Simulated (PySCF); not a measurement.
Input file:

```
{"job": {"kind": "uv", "xc": "CAM-B3LYP", "basis": "def2-SVPD", "nstates": 8, "ntriplets": 3}, "charge": 0, "multiplicity": 1}
C     -2.284671    -0.864363     0.128694
C     -0.837380    -1.125115    -0.276529
Si     0.430200     0.079356     0.503147
Si     2.598494    -0.306645    -0.223581
C     -0.101319     1.862204     0.012463
Cl     1.090350     3.014218     0.681449
H     -2.946393    -1.615645    -0.299142
H     -2.392086    -0.894590     1.210260
H     -2.611870     0.112533    -0.219312
H     -0.568292    -2.142357     0.012504
H     -0.763501    -1.090633    -1.365435
H      0.230679     0.032429     1.964128
H      3.155242     0.822156    -0.970612
H      3.507473    -0.579490     0.890877
H      2.666859    -1.473649    -1.111175
H     -0.113344     2.024593    -1.063438
H     -1.067439     2.157028     0.414717
```

Launched as:

```sh
OMP_NUM_THREADS=1 python probes_run.py task.json out
```

Geometry: GFN2-xTB.

Level of theory: CAM-B3LYP/def2-SVPD, SCF density, gas phase in PySCF.

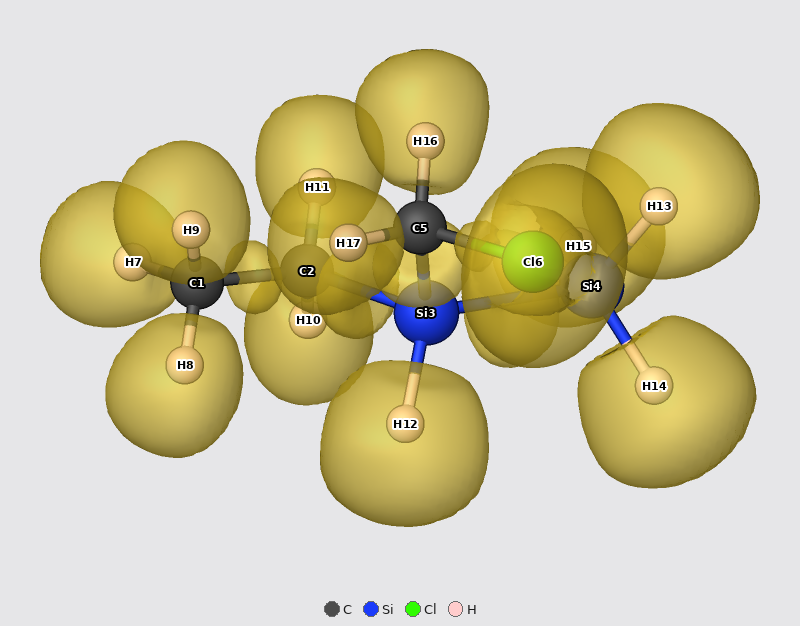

C3H11ClSi2. Isosurface of the electron localisation function at 0.8 (yellow), seen from one side. Only the valence region is drawn (cores and ρ < 0.01 e/Å³ removed).

> Identify the bonds, lone pairs and shells in this picture.

At this value the surface marks out one region between bonded C–C atoms (shared pairs), one region between bonded C–Cl atoms (shared pairs), two regions between bonded C–Si atoms (shared pairs), one region between bonded Si–Si atoms (shared pairs), eleven regions around hydrogen nuclei and one ring or bowl of non-bonding electrons around Cl.

Values along some short contacts:
C–C (1.53 Å): the ELF peaks at about 0.95 between the atoms: a covalent bond. C–Cl (1.79 Å): the ELF peaks at about 0.90 between the atoms (localised, covalent bonding).

Cost: the TDDFT CAM-B3LYP/def2-SVPD run behind this (17 atoms in its input) took 1.7 min of wall time on one thread of Arm Neoverse N1, with a peak memory of 1 GiB. The host was shared with other jobs.
